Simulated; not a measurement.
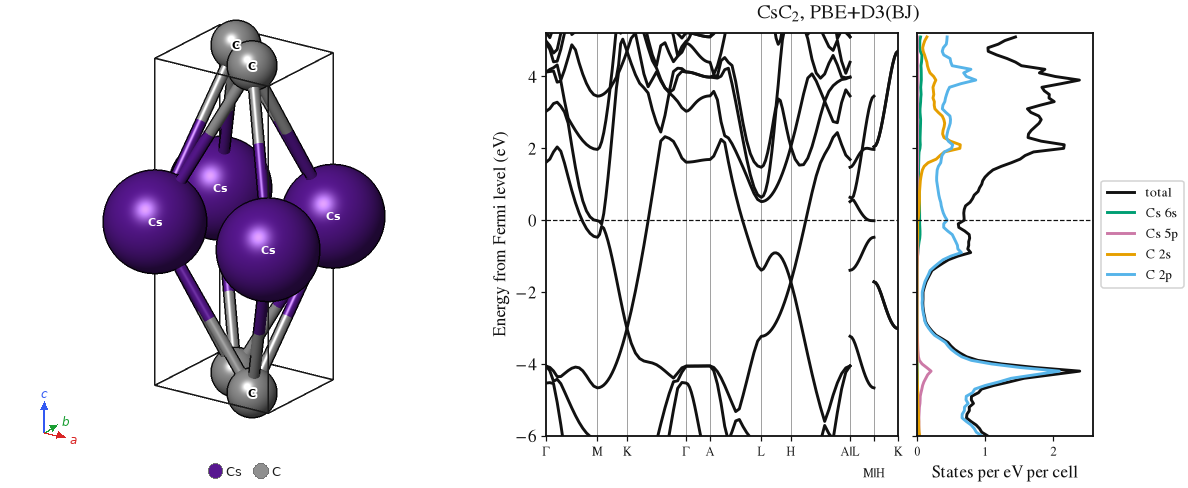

Band structure and density of states, beside the structure. Energies are counted from the Fermi level. The partial curves are projected on Löwdin-orthogonalised atomic shells; they sum to less than the total at higher energies, where shells without a projector contribute.

System: CsC₂, space group P6/mmm (No. 191), 3 atoms in the cell.

```yaml
crystal:
  lattice:
    - [2.93053, 0.00000, 0.00000]
    - [-1.46526, 2.53791, 0.00000]
    - [0.00000, 0.00000, 5.42569]
  atoms:
    - { symbol: Cs, position: [0.00000, 0.00000, 0.50000] }
    - { symbol: C, position: [0.33333, 0.66667, 0.00000] }
    - { symbol: C, position: [0.66667, 0.33333, 0.00000] }
```

DFT PBE+D3(BJ), scalar-relativistic, plane waves, PAW, no spin polarisation, 18×18×8 k mesh, Gaussian smearing of 0.1 eV.

Is there a gap at the Fermi level?

A metal: 2 bands cross the Fermi level along this path.

Which levels at K lie nearest to the Fermi level?

At K the nearest levels lie 3.02 eV below and 4.70 eV above the Fermi level.

Which states dominate at the Fermi level?

By projected weight, the states within 0.3 eV of the Fermi level are C 2p (85 %); the projections cover about 70 % of the total there.

The structure is an invented one, so it need not be a known or stable phase.

Run time: the PBE+D3(BJ) single point behind this (3 atoms in its input) took 22 s of wall time on one thread of Arm Neoverse V2, with a peak memory of 0.39 GiB. Launch command: `dft run input.yaml --threads 1 --pin off --max-ram 2048MiB --backend cpu --events-out ev --progress --plain --runs-dir out`. The host was shared, so the time is rough. The program was a development build.
